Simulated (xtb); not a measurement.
## Run report: HfH3S3Cl, frequency calculation (part 1 of 2)

HfH3S3Cl, computed with GFN2-xTB (xtb 6.7.1 later snapshot).

The geometry was optimised with GFN2-xTB.

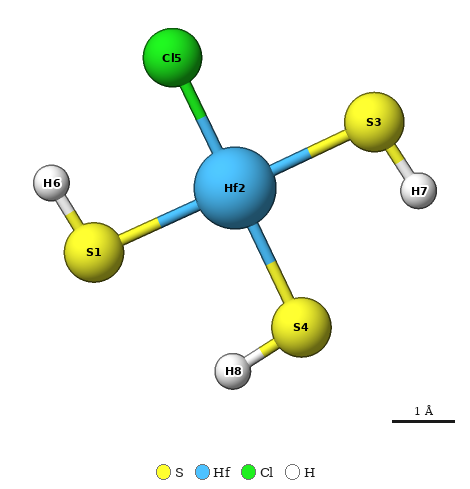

The structure (ball-and-stick view, seen on its broad side; atoms are numbered from 1 in the order of the input). Sticks mark near contacts. Bond lengths as drawn: Cl–Hf 2.35 Å, Hf–S 2.50 to 2.52 Å and H–S 1.33 Å.

Key numbers

```csv
quantity,value
outcome,converged
electrons treated,32
total energy,−17.404793 hartree
dispersion energy,−0.007192 hartree
basis functions,53
HOMO,−10.88 eV
LUMO,−8.99 eV
zero-point energy,0.025816 hartree
dipole moment,1.02 D
"wavenumbers, lowest and highest",30 and 2470 cm⁻¹
hardware,"1 thread of Arm Neoverse V1, 24 GiB of memory available, shared host"
peak memory,0.072 GiB
```

Remarks

Settings noted for this run: method = gfn2-xtb; task = frequencies; x = {"hess_scc_accuracy": 10}; geo = {"prev": "A"}. These settings are looser than, or depart from, a standard set-up, so the numbers are not reference values for this system.

Input (mol.coord)
```
$coord
     -4.415534062801      0.868329154266     -0.277997610194  s
      0.320403064430      0.622532477235      0.192298530442  hf
      5.024876251686      0.440457365128      0.683684014628  s
      0.256209067977     -3.980859259614     -0.978443495547  s
      0.366417895565      4.936569349882      1.280894161794  cl
     -4.644493280060      3.293282409169      0.307269467864  h
      5.310394971856     -1.987991883106      0.105087669790  h
     -2.218292805914     -4.192338510221     -1.312736046994  h
$end
```

File input.inp
```
$hess
   sccacc=10
$end
```

Launch command:
```bash
xtb --hess -I input.inp -u 0 --gfn 2 -- mol.coord | tee mol.out
```

What the program printed
```
* xtb version 6.7.1
   ID    Z sym.   atoms
    1   16 s      1, 3, 4
    2   72 hf     2
    3   17 cl     5
    4    1 h      6-8

           -------------------------------------------------
          |                Calculation Setup                |
           -------------------------------------------------

          program call               : xtb --hess -I input.inp -u 0 --gfn 2 -- mol.coord
          coordinate file            : mol.coord
          omp threads                :                     1

           -------------------------------------------------
          |                 G F N 2 - x T B                 |
           -------------------------------------------------

      * Hamiltonian:
        H0-scaling (s, p, d)           1.850000    2.230000    2.230000
        zeta-weighting                 0.500000
      * Dispersion:
        s8                             2.700000
        a1                             0.520000
        a2                             5.000000
        s9                             5.000000
      * Repulsion:
        kExp                           1.500000    1.000000
        rExp                           1.000000
      * Coulomb:
        alpha                          2.000000
        third order                    shell-resolved
        anisotropic                    true
        a3                             3.000000
        a5                             4.000000
        cn-shift                       1.200000
        cn-exp                         4.000000
        max-rad                        5.000000

          ...................................................
          :                      SETUP                      :
          :.................................................:
          :  # basis functions                  53          :
          :  # atomic orbitals                  48          :
          :  # shells                           18          :
          :  # electrons                        32          :
          :  max. iterations                   250          :
          :  Hamiltonian                  GFN2-xTB          :
          :  restarted?                      false          :
          :  GBSA solvation                  false          :
          :  PC potential                    false          :
          :  electronic temp.          300.0000000     K    :
          :  accuracy                    1.0000000          :
          :  -> integral cutoff          0.2500000E+02      :
          :  -> integral neglect         0.1000000E-07      :
          :  -> SCF convergence          0.1000000E-05 Eh   :
          :  -> wf. convergence          0.1000000E-03 e    :
          :  Broyden damping             0.4000000          :
          :  net charge                          0          :
          :  unpaired electrons                  0          :
          ...................................................

 iter      E             dE          RMSdq      gap      omega  full diag
   1     -2.5035220 -0.250352E+01  0.385E+01    0.10       0.0  T
   2    -12.5031018 -0.999958E+01  0.421E+01    6.01       1.0  T
   3    -13.9144098 -0.141131E+01  0.233E+01    6.00       1.0  T
   4    -16.5277153 -0.261331E+01  0.205E+01    3.56       1.0  T
   5    -15.6493451  0.878370E+00  0.153E+01    5.94       1.0  T
   6    -17.2214394 -0.157209E+01  0.714E+00    2.58       1.0  T
   7    -17.4185392 -0.197100E+00  0.368E+00    0.77       1.0  T
   8    -17.4077795  0.107598E-01  0.392E+00    0.71       1.0  T
   9    -17.4000736  0.770589E-02  0.445E+00    0.72       1.0  T
  10    -17.4368441 -0.367705E-01  0.303E+00    1.47       1.0  T
  11    -17.4091085  0.277356E-01  0.290E+00    2.19       1.0  T
  12    -17.3870798  0.220287E-01  0.326E+00    2.42       1.0  T
  13    -17.4427804 -0.557006E-01  0.201E+00    1.92       1.0  T
  14    -17.4471006 -0.432015E-02  0.286E+00    1.75       1.0  T
  15    -17.4453554  0.174518E-02  0.197E+00    1.74       1.0  T
  16    -17.4456887 -0.333365E-03  0.108E+00    1.80       1.0  T
  17    -17.4466178 -0.929088E-03  0.438E-01    1.87       1.0  T
  18    -17.4471007 -0.482822E-03  0.219E-01    1.89       1.0  T
  19    -17.4472353 -0.134694E-03  0.153E-01    1.88       1.0  T
  20    -17.4473066 -0.712561E-04  0.482E-02    1.89       1.0  T
  21    -17.4473216 -0.149854E-04  0.659E-02    1.90       1.0  T
  22    -17.4473213  0.269287E-06  0.381E-02    1.90       1.0  T
  23    -17.4473226 -0.127240E-05  0.652E-03    1.90       5.4  T
  24    -17.4473226 -0.532246E-07  0.308E-03    1.90      11.5  T
  25    -17.4473226  0.368718E-08  0.317E-03    1.90      11.2  T
  26    -17.4473226 -0.473530E-08  0.126E-03    1.90      28.0  T
  27    -17.4473226 -0.687532E-09  0.365E-04    1.90      97.0  T
  28    -17.4473226  0.675929E-09  0.315E-04    1.90     112.1  T

   *** convergence criteria satisfied after 28 iterations ***

         #    Occupation            Energy/Eh            Energy/eV
      -------------------------------------------------------------
         1        2.0000           -1.0962626             -29.8308
       ...           ...                  ...                  ...
        10        2.0000           -0.4580870             -12.4652
        11        2.0000           -0.4459428             -12.1347
        12        2.0000           -0.4285505             -11.6615
        13        2.0000           -0.4172000             -11.3526
        14        2.0000           -0.4109906             -11.1836
        15        2.0000           -0.4017213             -10.9314
        16        2.0000           -0.4000122             -10.8849 (HOMO)
        17                         -0.3303189              -8.9884 (LUMO)
        18                         -0.3221930              -8.7673
        19                         -0.3219516              -8.7607
        20                         -0.3196387              -8.6978
        21                         -0.2855804              -7.7710
       ...                                ...                  ...
        48                          1.1862753              32.2802
      -------------------------------------------------------------
                  HL-Gap            0.0696933 Eh            1.8965 eV
             Fermi-level           -0.3651655 Eh           -9.9367 eV

 SCC (total)                   0 d,  0 h,  0 min,  0.017 sec
 SCC setup                      ...        0 min,  0.000 sec (  0.556%)
 Dispersion                     ...        0 min,  0.000 sec (  0.165%)
 classical contributions        ...        0 min,  0.000 sec (  0.037%)
 integral evaluation            ...        0 min,  0.002 sec (  9.327%)
 iterations                     ...        0 min,  0.013 sec ( 73.841%)
 molecular gradient             ...        0 min,  0.003 sec ( 15.449%)
 printout                       ...        0 min,  0.000 sec (  0.554%)

         :::::::::::::::::::::::::::::::::::::::::::::::::::::
         ::                     SUMMARY                     ::
         :::::::::::::::::::::::::::::::::::::::::::::::::::::
         :: total energy             -17.404793031563 Eh    ::
         :: gradient norm              0.000029398095 Eh/a0 ::
         :: HOMO-LUMO gap              1.896450904311 eV    ::
         ::.................................................::
         :: SCC energy               -17.447301814722 Eh    ::
         :: -> isotropic ES           -0.014771203224 Eh    ::
         :: -> anisotropic ES          0.002860525188 Eh    ::
         :: -> anisotropic XC          0.000949338271 Eh    ::
         :: -> dispersion             -0.007191783763 Eh    ::
         :: repulsion energy           0.042508783159 Eh    ::
         :: add. restraining           0.000000000000 Eh    ::
         :: total charge              -0.000000000000 e     ::
         :::::::::::::::::::::::::::::::::::::::::::::::::::::

           -------------------------------------------------
          |                Numerical Hessian                |
           -------------------------------------------------
step length          :   0.00500
SCC accuracy         :  10.00000
Hessian scale factor :   1.00000
frozen atoms in %    :   0.00000    0
RMS gradient         :   0.00003
estimated CPU  time      0.00 min

writing file <hessian>, containing the non-mass-weighted Hessian matrix in atomic units (Eₕ/Bohr²).

 projected vibrational frequencies (cm⁻¹)
eigval :       -0.00    -0.00     0.00     0.00     0.00     0.00
eigval :       29.71    63.03   100.40   113.60   140.71   215.27
eigval :      232.94   280.09   283.70   291.71   307.62   310.38
eigval :      519.92   531.90   548.35  2433.14  2458.82  2470.49
           -------------------------------------------------
          |                Property Printout                |
           -------------------------------------------------

    * Orbital Energies and Occupations
```

Timing: the xtb run behind this (8 atoms in its input) took 0.34 s of wall time on one thread of Arm Neoverse V1. The machine was shared with other jobs, which can slow a run.
